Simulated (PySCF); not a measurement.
# BrH₅OSi₂: core binding energies at several levels of theory, part 2 of 3

PySCF 2.14.0. Atoms count from 0. Earlier steps stand in the parts before.

## (6) Core-electron binding energies: PBE, X2C

Job settings and geometry (Å):

```
{"job": {"kind": "xps", "xc": "PBE"}, "charge": 0, "multiplicity": 1}
Si    -1.587476    -0.150183    -0.206717
O     -0.118220     0.351677     0.392920
Si     1.520128     0.311738     0.371261
Br     2.223822    -1.179856    -1.123949
H     -2.298376     1.026940    -0.781675
H     -2.388256    -0.721176     0.912748
H     -1.380986    -1.182320    -1.263313
H      2.055964     1.636087    -0.034675
H      2.032133    -0.110909     1.699314
```

Method: delta-SCF UKS PBE, pcX-2 on the ionised atom, pcseg-1 elsewhere, spin-free X2C.

The log of the run:

```text
ground state, core basis on atom 0 (Si), 144 functions
  cycle   1  E = -3256.30334620  |g| = 7.79e-01
  cycle   2  E = -3255.68438057  |g| = 1.89e+00
  cycle   3  E = -3256.41148702  |g| = 1.74e-01
  cycle   4  E = -3256.41803253  |g| = 8.74e-02
  cycle   5  E = -3256.42049521  |g| = 1.94e-02
  cycle   6  E = -3256.42062004  |g| = 3.71e-03
  cycle   7  E = -3256.42062982  |g| = 6.71e-04
  cycle   8  E = -3256.42062710  |g| = 9.99e-05
  E(ground) = -3256.42393653 Eh
hole in Si 1s of atom 0
  cycle   1  E = -3187.56606057  |g| = 4.41e+00
  cycle   2  E = -3185.42742410  |g| = 2.83e+00
  cycle   3  E = -3182.33560947  |g| = 2.70e+00
  cycle   4  E = -3188.38770843  |g| = 6.89e-01
  cycle   5  E = -3188.44264480  |g| = 6.96e-01
  cycle   6  E = -3188.62251604  |g| = 1.80e-01
  cycle   7  E = -3188.63935934  |g| = 5.39e-02
  cycle   8  E = -3188.64102951  |g| = 1.61e-02
  cycle   9  E = -3188.64121864  |g| = 3.06e-03
  cycle  10  E = -3188.64122402  |g| = 5.07e-04
  cycle  11  E = -3188.64122491  |g| = 1.32e-04
  E(ion) = -3188.64451186 Eh   <S^2> = 0.7514   hole on atom = 1.000   binding energy = 1844.372 eV
hole in Si 2p of atom 0
  cycle   1  E = -3252.15406339  |g| = 1.23e+00
  cycle   2  E = -3250.41381869  |g| = 1.67e+00
  cycle   3  E = -3252.16662008  |g| = 6.74e-01
  cycle   4  E = -3252.44089404  |g| = 2.52e-01
  cycle   5  E = -3252.45434786  |g| = 2.30e-01
  cycle   6  E = -3252.47451241  |g| = 2.11e-02
  cycle   7  E = -3252.47475538  |g| = 6.80e-03
  cycle   8  E = -3252.47478382  |g| = 2.70e-03
  cycle   9  E = -3252.47479079  |g| = 4.76e-04
  E(ion) = -3252.47808869 Eh   <S^2> = 0.7514   hole on atom = 1.002   binding energy = 107.372 eV
  2p3/2 = 107.105 eV   2p1/2 = 107.732 eV
ground state, core basis on atom 1 (O), 133 functions
  cycle   1  E = -3256.38113324  |g| = 1.18e-01
  cycle   2  E = -3256.37969732  |g| = 9.87e-02
  cycle   3  E = -3256.38006463  |g| = 9.21e-02
  cycle   4  E = -3256.38156758  |g| = 6.54e-03
  cycle   5  E = -3256.38158550  |g| = 9.97e-04
  cycle   6  E = -3256.38158739  |g| = 3.17e-04
  E(ground) = -3256.38528432 Eh
hole in O 1s of atom 1
  cycle   1  E = -3235.80247770  |g| = 2.26e+00
  cycle   2  E = -3234.76932454  |g| = 2.54e+00
  cycle   3  E = -3236.50359622  |g| = 5.14e-01
  cycle   4  E = -3236.53037249  |g| = 3.93e-01
  cycle   5  E = -3236.63519805  |g| = 8.24e-02
  cycle   6  E = -3236.63887563  |g| = 1.35e-02
  cycle   7  E = -3236.63898048  |g| = 3.36e-03
  cycle   8  E = -3236.63898629  |g| = 4.23e-04
  E(ion) = -3236.64317986 Eh   <S^2> = 0.7564   hole on atom = 1.000   binding energy = 537.210 eV
ground state, core basis on atom 2 (Si), 144 functions
  cycle   1  E = -3256.42157695  |g| = 2.81e-01
  cycle   2  E = -3256.41741441  |g| = 1.78e-01
  cycle   3  E = -3256.41531370  |g| = 2.02e-01
  cycle   4  E = -3256.42290180  |g| = 2.38e-02
  cycle   5  E = -3256.42302082  |g| = 5.63e-03
  cycle   6  E = -3256.42303389  |g| = 5.77e-04
  cycle   7  E = -3256.42303347  |g| = 1.85e-04
  E(ground) = -3256.42667597 Eh
hole in Si 1s of atom 2
  cycle   1  E = -3187.53999861  |g| = 4.42e+00
  cycle   2  E = -3186.33345624  |g| = 2.78e+00
  cycle   3  E = -3187.38072529  |g| = 1.30e+00
  cycle   4  E = -3188.44972535  |g| = 5.32e-01
  cycle   5  E = -3188.54557655  |g| = 4.17e-01
  cycle   6  E = -3188.61528863  |g| = 1.41e-01
  cycle   7  E = -3188.62255002  |g| = 3.50e-02
  cycle   8  E = -3188.62342454  |g| = 7.68e-03
  cycle   9  E = -3188.62346152  |g| = 1.34e-03
  cycle  10  E = -3188.62346102  |g| = 3.22e-04
  E(ion) = -3188.62712517 Eh   <S^2> = 0.7514   hole on atom = 1.000   binding energy = 1844.920 eV
hole in Si 2p of atom 2
  cycle   1  E = -3252.13027619  |g| = 1.23e+00
  cycle   2  E = -3251.27912961  |g| = 1.64e+00
  cycle   3  E = -3252.28463836  |g| = 4.91e-01
  cycle   4  E = -3252.44422770  |g| = 1.58e-01
  cycle   5  E = -3252.45802478  |g| = 7.60e-02
  cycle   6  E = -3252.46015083  |g| = 3.49e-02
  cycle   7  E = -3252.46065868  |g| = 4.72e-03
  cycle   8  E = -3252.46067286  |g| = 9.77e-04
  cycle   9  E = -3252.46067445  |g| = 1.47e-04
  E(ion) = -3252.46436491 Eh   <S^2> = 0.7518   hole on atom = 1.002   binding energy = 107.820 eV
  2p3/2 = 107.539 eV   2p1/2 = 108.170 eV
```

It took 24 s on 1 thread of Arm Neoverse N1, shared host; peak memory 0.44 GiB.

The holes in one table. −ε is the ground-state orbital energy:

```csv
hole,stands for,environment,ΔSCF (eV; 2p as the shell's mean),−ε (eV),⟨S²⟩
Si1s on Si0,Si0,"silicon bonded to O, 3 H",1844.37,1784.3,0.751
Si2p on Si0,Si0,"silicon bonded to O, 3 H",107.31,94.8,0.751
O1s on O1,O1,oxygen bonded to 2 Si,537.21,511.0,0.756
Si1s on Si2,Si2,"silicon bonded to Br, O, 2 H",1844.92,1785.1,0.751
Si2p on Si2,Si2,"silicon bonded to Br, O, 2 H",107.75,95.5,0.752
```

With the spin-orbit splitting: Si0 2p3/2 107.10, 2p1/2 107.73 eV; Si2 2p3/2 107.54, 2p1/2 108.17 eV. The table gives each 2p level as the mean over the whole 2p shell (two parts 2p3/2, one part 2p1/2), which differs a little from the single hole in the log.

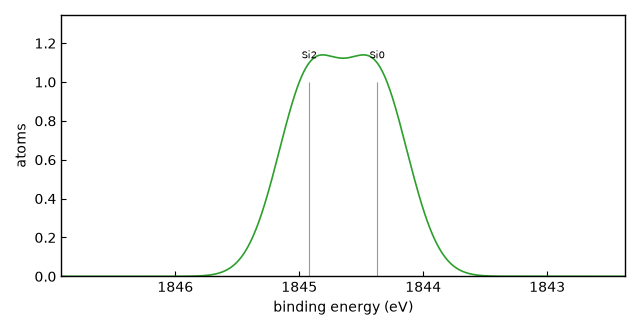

The Si1s photoelectron lines, weighted by the number of atoms. Lines are broadened to a width of 0.60 eV (Gaussian).

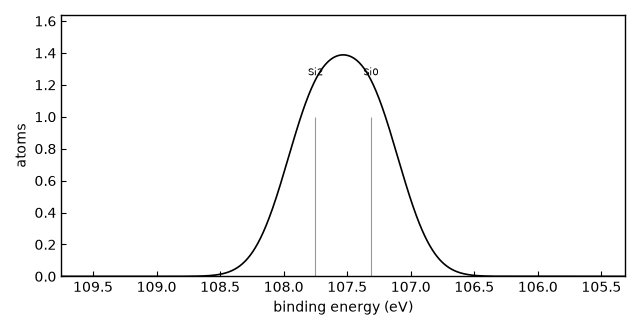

The Si2p photoelectron lines, weighted by the number of atoms. Lines are broadened to a width of 0.60 eV (Gaussian).

## (7) Core-electron binding energies: HF, X2C

Same as in step 6 but for these lines:

```diff
@@ -1,2 +1,2 @@
-{"job": {"kind": "xps", "xc": "PBE"}, "charge": 0, "multiplicity": 1}
+{"job": {"kind": "xps", "xc": "HF"}, "charge": 0, "multiplicity": 1}
 Si    -1.587476    -0.150183    -0.206717
```

Level: delta-SCF UKS HF, pcX-2 on the ionised atom, pcseg-1 elsewhere, spin-free X2C.

The log of the run:

```text
ground state, core basis on atom 0 (Si), 144 functions
  cycle   1  E = -3253.75822048  |g| = 5.47e-01
  cycle   2  E = -3253.82104530  |g| = 3.15e-01
  cycle   3  E = -3253.84083636  |g| = 5.88e-02
  cycle   4  E = -3253.84190746  |g| = 1.47e-02
  cycle   5  E = -3253.84198739  |g| = 2.45e-03
  cycle   6  E = -3253.84199120  |g| = 6.98e-04
  cycle   7  E = -3253.84199157  |g| = 2.25e-04
  E(ground) = -3253.84199157 Eh
hole in Si 1s of atom 0
  cycle   1  E = -3184.86587330  |g| = 4.31e+00
  cycle   2  E = -3185.81287953  |g| = 9.85e-01
  cycle   3  E = -3185.89831225  |g| = 8.51e-02
  cycle   4  E = -3185.89988015  |g| = 3.32e-02
  cycle   5  E = -3185.90029627  |g| = 7.27e-03
  cycle   6  E = -3185.90033328  |g| = 2.72e-03
  cycle   7  E = -3185.90034568  |g| = 1.45e-03
  cycle   8  E = -3185.90035157  |g| = 5.09e-04
  cycle   9  E = -3185.90035227  |g| = 1.86e-04
  E(ion) = -3185.90035227 Eh   <S^2> = 0.7543   hole on atom = 1.000   binding energy = 1848.786 eV
hole in Si 2p of atom 0
  cycle   1  E = -3249.58147345  |g| = 1.20e+00
  cycle   2  E = -3249.86553110  |g| = 3.73e-01
  cycle   3  E = -3249.88767100  |g| = 3.36e-02
  cycle   4  E = -3249.88806052  |g| = 1.79e-02
  cycle   5  E = -3249.88820988  |g| = 5.94e-03
  cycle   6  E = -3249.88824886  |g| = 2.89e-03
  cycle   7  E = -3249.88826489  |g| = 1.13e-03
  cycle   8  E = -3249.88826768  |g| = 3.40e-04
  E(ion) = -3249.88826768 Eh   <S^2> = 0.7561   hole on atom = 1.002   binding energy = 107.586 eV
  2p3/2 = 107.373 eV   2p1/2 = 107.968 eV
ground state, core basis on atom 1 (O), 133 functions
  cycle   1  E = -3253.80657005  |g| = 4.07e-02
  cycle   2  E = -3253.80674515  |g| = 1.16e-02
  cycle   3  E = -3253.80676447  |g| = 6.30e-03
  cycle   4  E = -3253.80677104  |g| = 5.37e-04
  cycle   5  E = -3253.80677121  |g| = 1.91e-04
  E(ground) = -3253.80677121 Eh
hole in O 1s of atom 1
  cycle   1  E = -3233.22502008  |g| = 2.21e+00
  cycle   2  E = -3233.75818889  |g| = 1.17e+00
  cycle   3  E = -3234.04824167  |g| = 9.80e-02
  cycle   4  E = -3234.05091605  |g| = 1.88e-02
  cycle   5  E = -3234.05123203  |g| = 8.22e-03
  cycle   6  E = -3234.05130722  |g| = 1.98e-03
  cycle   7  E = -3234.05131122  |g| = 5.69e-04
  cycle   8  E = -3234.05131159  |g| = 2.03e-04
  E(ion) = -3234.05131159 Eh   <S^2> = 0.7674   hole on atom = 1.000   binding energy = 537.573 eV
ground state, core basis on atom 2 (Si), 144 functions
  cycle   1  E = -3253.84467261  |g| = 9.00e-02
  cycle   2  E = -3253.84517272  |g| = 3.83e-02
  cycle   3  E = -3253.84540131  |g| = 1.16e-02
  cycle   4  E = -3253.84542697  |g| = 9.83e-04
  cycle   5  E = -3253.84542740  |g| = 3.55e-04
  E(ground) = -3253.84542740 Eh
hole in Si 1s of atom 2
  cycle   1  E = -3184.83097696  |g| = 4.32e+00
  cycle   2  E = -3185.73591156  |g| = 1.04e+00
  cycle   3  E = -3185.86346574  |g| = 1.48e-01
  cycle   4  E = -3185.87257122  |g| = 4.66e-02
  cycle   5  E = -3185.87367130  |g| = 9.26e-03
  cycle   6  E = -3185.87373730  |g| = 4.42e-03
  cycle   7  E = -3185.87376353  |g| = 1.79e-03
  cycle   8  E = -3185.87377225  |g| = 7.44e-04
  cycle   9  E = -3185.87377399  |g| = 3.50e-04
  E(ion) = -3185.87377399 Eh   <S^2> = 0.7545   hole on atom = 1.000   binding energy = 1849.603 eV
hole in Si 2p of atom 2
  cycle   1  E = -3249.54947937  |g| = 1.21e+00
  cycle   2  E = -3249.81043719  |g| = 4.44e-01
  cycle   3  E = -3249.86300871  |g| = 6.34e-02
  cycle   4  E = -3249.86511172  |g| = 2.02e-02
  cycle   5  E = -3249.86543075  |g| = 8.00e-03
  cycle   6  E = -3249.86551267  |g| = 4.76e-03
  cycle   7  E = -3249.86556883  |g| = 2.28e-03
  cycle   8  E = -3249.86558810  |g| = 1.12e-03
  cycle   9  E = -3249.86559054  |g| = 6.44e-04
  cycle  10  E = -3249.86559103  |g| = 2.12e-04
  E(ion) = -3249.86559103 Eh   <S^2> = 0.7627   hole on atom = 1.002   binding energy = 108.297 eV
  2p3/2 = 108.072 eV   2p1/2 = 108.667 eV
```

Wall time 38 s (1 thread of Arm Neoverse N1, shared host); peak memory 0.47 GiB.

The holes in one table. −ε is the ground-state orbital energy:

```csv
hole,stands for,environment,ΔSCF (eV; 2p as the shell's mean),−ε (eV),⟨S²⟩
Si1s on Si0,Si0,"silicon bonded to O, 3 H",1848.79,1876.9,0.754
Si2p on Si0,Si0,"silicon bonded to O, 3 H",107.57,115.9,0.756
O1s on O1,O1,oxygen bonded to 2 Si,537.57,560.1,0.767
Si1s on Si2,Si2,"silicon bonded to Br, O, 2 H",1849.60,1878.0,0.755
Si2p on Si2,Si2,"silicon bonded to Br, O, 2 H",108.27,116.9,0.763
```

With the spin-orbit splitting: Si0 2p3/2 107.37, 2p1/2 107.97 eV; Si2 2p3/2 108.07, 2p1/2 108.67 eV. The table gives each 2p level as the mean over the whole 2p shell (two parts 2p3/2, one part 2p1/2), which differs a little from the single hole in the log.

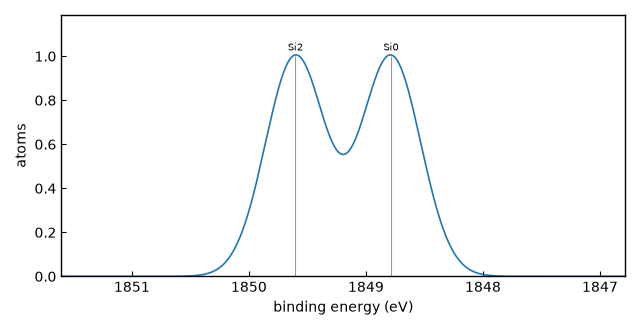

The Si1s photoelectron lines, weighted by the number of atoms. Lines are broadened to a width of 0.60 eV (Gaussian).

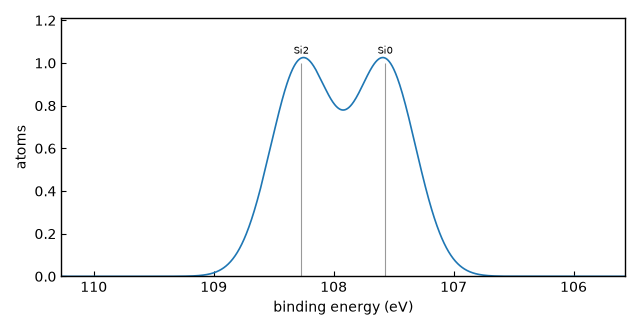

The Si2p photoelectron lines, weighted by the number of atoms. Lines are broadened to a width of 0.60 eV (Gaussian).

## (8) Core holes by ΔSCF: SCAN, X2C

Same as in step 7 but for these lines:

```diff
@@ -1,2 +1,2 @@
-{"job": {"kind": "xps", "xc": "HF"}, "charge": 0, "multiplicity": 1}
+{"job": {"kind": "xps", "basis": "pcX-1"}, "charge": 0, "multiplicity": 1}
 Si    -1.587476    -0.150183    -0.206717
```

Method: delta-SCF UKS SCAN, pcX-1 on the ionised atom, pcseg-1 elsewhere, spin-free X2C.

The log of the run:

```text
ground state, core basis on atom 0 (Si), 124 functions
  cycle   1  E = -3257.04550531  |g| = 7.18e-01
  cycle   2  E = -3256.71103352  |g| = 1.49e+00
  cycle   3  E = -3257.14088630  |g| = 1.33e-01
  cycle   4  E = -3257.14500794  |g| = 5.33e-02
  cycle   5  E = -3257.14595732  |g| = 1.08e-02
  cycle   6  E = -3257.14599389  |g| = 2.27e-03
  cycle   7  E = -3257.14599312  |g| = 4.54e-04
  E(ground) = -3257.31538640 Eh
hole in Si 1s of atom 0
  cycle   1  E = -3188.18464721  |g| = 4.34e+00
  cycle   2  E = -3186.93434975  |g| = 2.34e+00
  cycle   3  E = -3186.61175236  |g| = 2.04e+00
  cycle   4  E = -3188.99774130  |g| = 6.94e-01
  cycle   5  E = -3189.16298039  |g| = 4.15e-01
  cycle   6  E = -3189.22644798  |g| = 5.39e-02
  cycle   7  E = -3189.22747985  |g| = 3.88e-02
  cycle   8  E = -3189.22840155  |g| = 8.29e-03
  cycle   9  E = -3189.22845009  |g| = 1.19e-03
  cycle  10  E = -3189.22845225  |g| = 2.83e-04
  E(ion) = -3189.40652462 Eh   <S^2> = 0.7522   hole on atom = 1.000   binding energy = 1847.894 eV
hole in Si 2p of atom 0
  cycle   1  E = -3252.84229792  |g| = 1.22e+00
  cycle   2  E = -3251.37962218  |g| = 1.44e+00
  cycle   3  E = -3252.84115744  |g| = 6.91e-01
  cycle   4  E = -3253.11422778  |g| = 2.45e-01
  cycle   5  E = -3253.13957477  |g| = 1.78e-01
  cycle   6  E = -3253.15278678  |g| = 1.50e-02
  cycle   7  E = -3253.15290409  |g| = 4.57e-03
  cycle   8  E = -3253.15291703  |g| = 8.72e-04
  cycle   9  E = -3253.15291994  |g| = 3.52e-04
  E(ion) = -3253.33391151 Eh   <S^2> = 0.7512   hole on atom = 1.002   binding energy = 108.341 eV
  2p3/2 = 108.073 eV   2p1/2 = 108.697 eV
ground state, core basis on atom 1 (O), 112 functions
  cycle   1  E = -3257.04999097  |g| = 4.15e-02
  cycle   2  E = -3257.04972438  |g| = 5.49e-02
  cycle   3  E = -3257.05030639  |g| = 1.61e-02
  cycle   4  E = -3257.05034730  |g| = 3.00e-03
  cycle   5  E = -3257.05035296  |g| = 4.51e-04
  E(ground) = -3257.25867481 Eh
hole in O 1s of atom 1
  cycle   1  E = -3236.43922562  |g| = 2.23e+00
  cycle   2  E = -3235.84921824  |g| = 2.22e+00
  cycle   3  E = -3237.17424844  |g| = 4.51e-01
  cycle   4  E = -3237.22426660  |g| = 2.31e-01
  cycle   5  E = -3237.26060677  |g| = 5.35e-02
  cycle   6  E = -3237.26236837  |g| = 7.64e-03
  cycle   7  E = -3237.26240209  |g| = 2.28e-03
  cycle   8  E = -3237.26240455  |g| = 6.33e-04
  cycle   9  E = -3237.26240427  |g| = 1.55e-04
  E(ion) = -3237.47144047 Eh   <S^2> = 0.7613   hole on atom = 1.000   binding energy = 538.438 eV
ground state, core basis on atom 2 (Si), 124 functions
  cycle   1  E = -3257.14433789  |g| = 1.88e-01
  cycle   2  E = -3257.14388769  |g| = 7.39e-02
  cycle   3  E = -3257.14317576  |g| = 8.99e-02
  cycle   4  E = -3257.14469297  |g| = 1.14e-02
  cycle   5  E = -3257.14471193  |g| = 1.17e-03
  cycle   6  E = -3257.14471076  |g| = 2.14e-04
  E(ground) = -3257.31509343 Eh
hole in Si 1s of atom 2
  cycle   1  E = -3188.15390499  |g| = 4.35e+00
  cycle   2  E = -3187.87120287  |g| = 2.27e+00
  cycle   3  E = -3188.52113044  |g| = 9.74e-01
  cycle   4  E = -3189.13676824  |g| = 3.20e-01
  cycle   5  E = -3189.20001158  |g| = 9.73e-02
  cycle   6  E = -3189.20233880  |g| = 8.43e-02
  cycle   7  E = -3189.20525788  |g| = 1.47e-02
  cycle   8  E = -3189.20538017  |g| = 2.53e-03
  cycle   9  E = -3189.20538443  |g| = 6.80e-04
  cycle  10  E = -3189.20538270  |g| = 1.94e-04
  E(ion) = -3189.38212076 Eh   <S^2> = 0.7523   hole on atom = 1.000   binding energy = 1848.550 eV
hole in Si 2p of atom 2
  cycle   1  E = -3252.81386768  |g| = 1.23e+00
  cycle   2  E = -3252.43726449  |g| = 1.27e+00
  cycle   3  E = -3253.01590531  |g| = 4.00e-01
  cycle   4  E = -3253.12832437  |g| = 8.99e-02
  cycle   5  E = -3253.13305815  |g| = 3.66e-02
  cycle   6  E = -3253.13351728  |g| = 2.11e-02
  cycle   7  E = -3253.13369847  |g| = 2.91e-03
  cycle   8  E = -3253.13370331  |g| = 6.00e-04
  cycle   9  E = -3253.13370298  |g| = 1.68e-04
  E(ion) = -3253.31318221 Eh   <S^2> = 0.7516   hole on atom = 1.003   binding energy = 108.898 eV
  2p3/2 = 108.624 eV   2p1/2 = 109.251 eV
```

Run time: 28 s. Hardware: 1 thread of Arm Neoverse N1, shared host; peak memory 0.37 GiB.

Binding energies by hole, beside the orbital energy of the ground state; the difference holds orbital relaxation and, for a density functional, its self-interaction error:

```csv
hole,stands for,environment,ΔSCF (eV; 2p as the shell's mean),−ε (eV),⟨S²⟩
Si1s on Si0,Si0,"silicon bonded to O, 3 H",1847.89,1794.3,0.752
Si2p on Si0,Si0,"silicon bonded to O, 3 H",108.28,97.1,0.751
O1s on O1,O1,oxygen bonded to 2 Si,538.44,516.8,0.761
Si1s on Si2,Si2,"silicon bonded to Br, O, 2 H",1848.55,1795.1,0.752
Si2p on Si2,Si2,"silicon bonded to Br, O, 2 H",108.83,97.9,0.752
```

With the spin-orbit splitting: Si0 2p3/2 108.07, 2p1/2 108.70 eV; Si2 2p3/2 108.62, 2p1/2 109.25 eV. The table gives each 2p level as the mean over the whole 2p shell (two parts 2p3/2, one part 2p1/2), which differs a little from the single hole in the log.

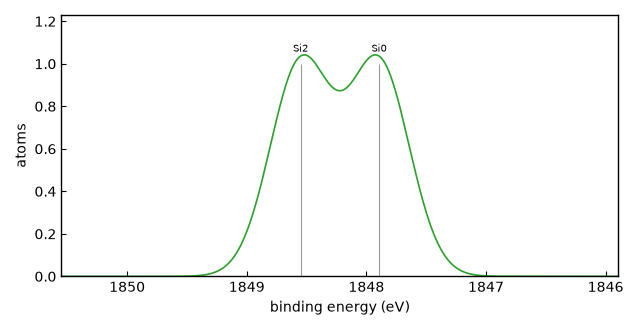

The Si1s photoelectron lines, weighted by the number of atoms. Lines are broadened to a width of 0.60 eV (Gaussian).

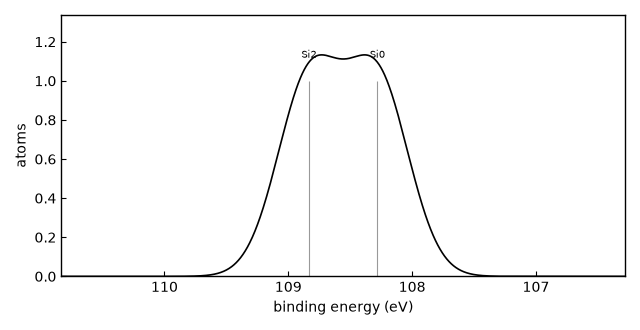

The Si2p photoelectron lines, weighted by the number of atoms. Lines are broadened to a width of 0.60 eV (Gaussian).

(Part 2 of 3 ends here.)
